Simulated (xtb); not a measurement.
# Energy and gradient calculation, with input and output: C3H5NSi

- system: C3H5NSi
- method: GFN1-xTB (xtb 6.7.1)

The geometry comes from this level: GFN2-xTB.

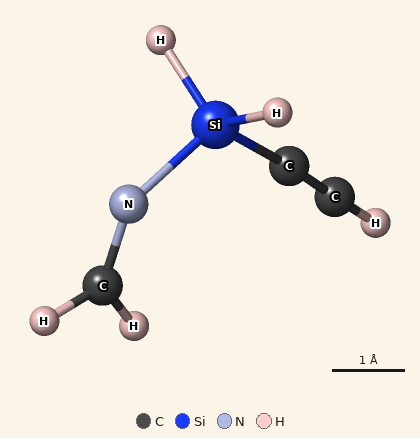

The structure as given in the input (ball-and-stick view, seen at a tilt).

### The input (struc.tmol)
```
$coord
      1.660521242970     -1.386284187764      4.317268304320  c
      1.072173911329     -1.649447447880      2.137847164789  c
      0.132280828724     -1.863269958881     -1.235219481362  si
     -0.999532839098      0.892045217130     -2.569649584266  n
     -1.357503658886      3.075850521270     -1.768632474560  c
      2.189890222261     -1.191018787307      6.224890135346  h
      2.362271039350     -2.460650181398     -2.753708908805  h
     -1.979280245672     -3.628859974380     -1.478313850033  h
     -2.109387889352      4.507563725070     -3.040021313947  h
     -0.971451508886      3.704071074140      0.165521111256  h
$end
```

### File .CHRG
```
0
```

### File .UHF
```
0
```

Machine: 1 thread of Intel Xeon (Sapphire Rapids), 288 GiB of memory available, shared host.

Run as:
```bash
xtb struc.tmol --grad --gfn 1 --json --parallel 1 > struc.out
```

### Output
```
* xtb version 6.7.1
   ID    Z sym.   atoms
    1    6 c      1, 2, 5
    2   14 si     3
    3    7 n      4
    4    1 h      6-10

           -------------------------------------------------
          |                Calculation Setup                |
           -------------------------------------------------

          program call               : xtb struc.tmol --grad --gfn 1 --json --parallel 1
          coordinate file            : struc.tmol
          omp threads                :                     1

           -------------------------------------------------
          |                 G F N 1 - x T B                 |
           -------------------------------------------------

      * Hamiltonian:
        H0-scaling (s, p, d)           1.850000    2.250000    2.000000
        zeta-weighting                 0.000000
      * Dispersion:
        s8                             2.400000
        a1                             0.630000
        a2                             5.000000
        s9                             0.000000
      * Repulsion:
        kExp                           1.500000
        rExp                           1.000000
      * Coulomb:
        alpha                          2.000000
        third order                    atomic
        anisotropic                    false
      * Halogen bond correction:
        rad-scale                      1.300000
        damping                        0.440000

          ...................................................
          :                      SETUP                      :
          :.................................................:
          :  # basis functions                  36          :
          :  # atomic orbitals                  35          :
          :  # shells                           21          :
          :  # electrons                        26          :
          :  # halogen bonds                     0          :
          :  max. iterations                   250          :
          :  Hamiltonian                  GFN1-xTB          :
          :  restarted?                      false          :
          :  GBSA solvation                  false          :
          :  PC potential                    false          :
          :  electronic temp.          300.0000000     K    :
          :  accuracy                    1.0000000          :
          :  -> integral cutoff          0.2500000E+02      :
          :  -> integral neglect         0.1000000E-07      :
          :  -> SCF convergence          0.1000000E-05 Eh   :
          :  -> wf. convergence          0.2000000E-04 e    :
          :  Broyden damping             0.4000000          :
          :  net charge                          0          :
          :  unpaired electrons                  0          :
          ...................................................

 iter      E             dE          RMSdq      gap      omega  full diag
   1    -14.2208299 -0.142208E+02  0.828E+00    3.43       0.0  T
   2    -14.2564372 -0.356073E-01  0.495E+00    3.05       1.0  T
   3    -14.2472566  0.918064E-02  0.128E+00    3.23       1.0  T
   4    -14.2599267 -0.126702E-01  0.384E-01    3.07       1.0  T
   5    -14.2607123 -0.785574E-03  0.592E-02    3.09       1.0  T
   6    -14.2607350 -0.227108E-04  0.790E-03    3.10       4.0  T
   7    -14.2607355 -0.534276E-06  0.277E-03    3.10      11.4  T
   8    -14.2607356 -0.268504E-07  0.114E-03    3.10      27.7  T
   9    -14.2607356 -0.675524E-09  0.416E-04    3.10      76.0  T
  10    -14.2607356 -0.509379E-09  0.230E-04    3.10     137.4  T
  11    -14.2607356 -0.391919E-09  0.195E-05    3.10    1625.4  T
  12    -14.2607356 -0.532907E-12  0.247E-06    3.10   12816.2  T

   *** convergence criteria satisfied after 12 iterations ***

         #    Occupation            Energy/Eh            Energy/eV
      -------------------------------------------------------------
         1        2.0000           -0.7512608             -20.4428
       ...           ...                  ...                  ...
         7        2.0000           -0.5126501             -13.9499
         8        2.0000           -0.4999043             -13.6031
         9        2.0000           -0.4694324             -12.7739
        10        2.0000           -0.4672352             -12.7141
        11        2.0000           -0.4602070             -12.5229
        12        2.0000           -0.4502977             -12.2532
        13        2.0000           -0.4038572             -10.9895 (HOMO)
        14                         -0.2900383              -7.8923 (LUMO)
        15                         -0.2420028              -6.5852
        16                         -0.2408132              -6.5529
        17                         -0.1583258              -4.3083
        18                         -0.1333157              -3.6277
       ...                                ...                  ...
        35                          1.3928169              37.9005
      -------------------------------------------------------------
                  HL-Gap            0.1138189 Eh            3.0972 eV
             Fermi-level           -0.3469477 Eh           -9.4409 eV

 SCC (total)                   0 d,  0 h,  0 min,  0.014 sec
 SCC setup                      ...        0 min,  0.000 sec (  0.968%)
 Dispersion                     ...        0 min,  0.000 sec (  0.431%)
 classical contributions        ...        0 min,  0.000 sec (  0.166%)
 integral evaluation            ...        0 min,  0.003 sec ( 21.824%)
 iterations                     ...        0 min,  0.005 sec ( 35.151%)
 molecular gradient             ...        0 min,  0.005 sec ( 39.369%)
 printout                       ...        0 min,  0.000 sec (  1.913%)

         :::::::::::::::::::::::::::::::::::::::::::::::::::::
         ::                     SUMMARY                     ::
         :::::::::::::::::::::::::::::::::::::::::::::::::::::
         :: total energy             -14.006650293115 Eh    ::
         :: gradient norm              0.053993608057 Eh/a0 ::
         :: HOMO-LUMO gap              3.097171082216 eV    ::
         ::.................................................::
         :: SCC energy               -14.260735565242 Eh    ::
         :: -> electrostatic           0.016387482801 Eh    ::
         :: repulsion energy           0.257514023170 Eh    ::
         :: dispersion energy         -0.003428751044 Eh    ::
         :: halogen bond corr.         0.000000000000 Eh    ::
         :: add. restraining           0.000000000000 Eh    ::
         :: total charge              -0.000000000000 e     ::
         :::::::::::::::::::::::::::::::::::::::::::::::::::::

           -------------------------------------------------
          |                Property Printout                |
           -------------------------------------------------

    * Orbital Energies and Occupations

         #    Occupation            Energy/Eh            Energy/eV
      -------------------------------------------------------------
         1        2.0000           -0.7512608             -20.4428
         2        2.0000           -0.6351319             -17.2828
         3        2.0000           -0.6254687             -17.0199
         4        2.0000           -0.5999065             -16.3243
         5        2.0000           -0.5668598             -15.4250
         6        2.0000           -0.5589877             -15.2108
         7        2.0000           -0.5126501             -13.9499
         8        2.0000           -0.4999043             -13.6031
         9        2.0000           -0.4694324             -12.7739
        10        2.0000           -0.4672352             -12.7141
        11        2.0000           -0.4602070             -12.5229
        12        2.0000           -0.4502977             -12.2532
        13        2.0000           -0.4038572             -10.9895 (HOMO)
        14                         -0.2900383              -7.8923 (LUMO)
        15                         -0.2420028              -6.5852
        16                         -0.2408132              -6.5529
        17                         -0.1583258              -4.3083
        18                         -0.1333157              -3.6277
        19                         -0.1190013              -3.2382
        20                         -0.0971057              -2.6424
        21                         -0.0806303              -2.1941
        22                         -0.0653279              -1.7777
        23                         -0.0444271              -1.2089
        24                         -0.0336975              -0.9170
       ...                                ...                  ...
        35                          1.3928169              37.9005
      -------------------------------------------------------------
                  HL-Gap            0.1138189 Eh            3.0972 eV
             Fermi-level           -0.3469477 Eh           -9.4409 eV

  Mulliken/CM5 charges         n(s)   n(p)   n(d)
     1c    -0.03318 -0.08376   1.113  2.920  0.000
     2c    -0.10300 -0.06916   1.171  2.932  0.000
     3si    0.29761  0.12216   1.208  1.783  0.712
     4n    -0.32515 -0.49634   1.503  3.823  0.000
     5c     0.18873  0.19212   1.021  2.790  0.000
     6h     0.05367  0.10887   0.946  0.000  0.000
     7h    -0.05750  0.03210   1.057  0.000  0.000
     8h    -0.05746  0.03213   1.057  0.000  0.000
     9h     0.01798  0.08147   0.982  0.000  0.000
    10h     0.01830  0.08039   0.982  0.000  0.000

Wiberg/Mayer (AO) data.
largest (>0.10) Wiberg bond orders for each atom

 ---------------------------------------------------------------------------
     #   Z sym  total        # sym  WBO       # sym  WBO       # sym  WBO
 ---------------------------------------------------------------------------
     1   6 c    3.984 --     2 c    2.820     6 h    0.980     3 si   0.143
     2   6 c    3.935 --     1 c    2.820     3 si   1.052
     3  14 si   4.448 --     4 n    1.243     2 c    1.052     8 h    0.927
                             7 h    0.927     1 c    0.143     5 c    0.123
     4   7 n    3.224 --     5 c    1.875     3 si   1.243
     5   6 c    3.956 --     4 n    1.875     9 h    0.970    10 h    0.966
                             3 si   0.123
     6   1 h    0.995 --     1 c    0.980
     7   1 h    0.992 --     3 si   0.927
     8   1 h    0.992 --     3 si   0.927
     9   1 h    1.020 --     5 c    0.970
    10   1 h    1.008 --     5 c    0.966
 ---------------------------------------------------------------------------

Topologies differ in total number of bonds
Writing topology from bond orders to xtbtopo.mol

 dipole moment from electron density (au)
     X       Y       Z
   0.0192   0.5875   0.6039  total (Debye):    2.142

           -------------------------------------------------
          | TOTAL ENERGY              -14.006650293115 Eh   |
          | GRADIENT NORM               0.053993608057 Eh/α |
          | HOMO-LUMO GAP               3.097171082216 eV   |
           -------------------------------------------------

------------------------------------------------------------------------
------------------------------------------------------------------------
 total:
 *  cpu-time:     0 d,  0 h,  0 min,  0.022 sec
 * ratio c/w:     1.000 speedup
 SCF:
 *  cpu-time:     0 d,  0 h,  0 min,  0.014 sec
 * ratio c/w:     1.000 speedup
```

### Standard error
```
normal termination of xtb
```

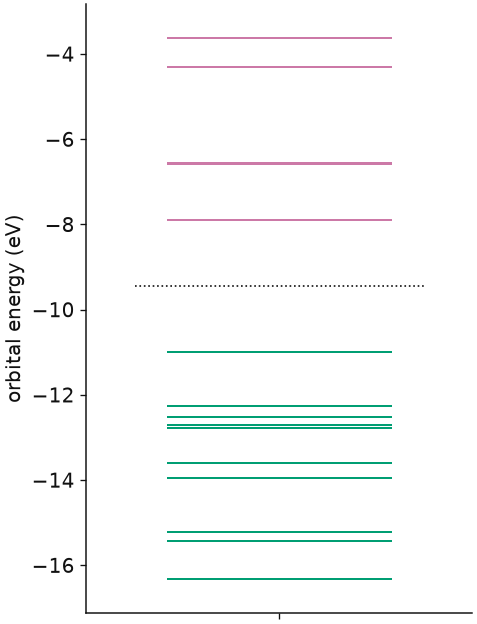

Orbital energies near the frontier; the dotted line parts filled from empty levels, and levels within 0.02 eV of each other stand side by side. Highest filled −10.99 eV, lowest empty −7.89 eV, 3.10 eV apart.

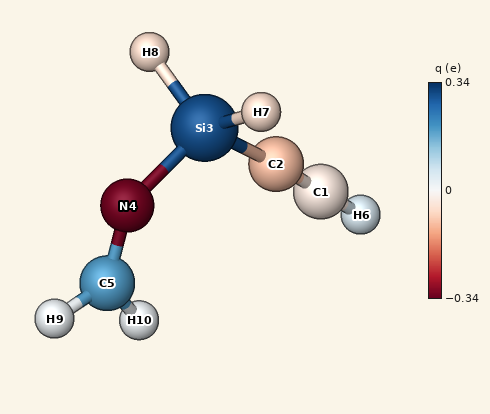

Mulliken charges, as the colour of each atom (ball-and-stick view, seen at a tilt; atoms are numbered from 1 in the order of the input). By element: C −0.10 to +0.19, Si +0.30, N −0.33 and H −0.06 to +0.05 e.

### Results in brief

| quantity | value |
| --- | --- |
| outcome | converged |
| electrons treated | 26 |
| total energy | −14.006650 hartree |
| dispersion energy | −0.003429 hartree |
| basis functions | 36 |
| largest force | 1.682 eV/Å |
| HOMO | −10.99 eV |
| LUMO | −7.89 eV |
| dipole moment | 2.14 D |
| peak memory | 0.068 GiB |
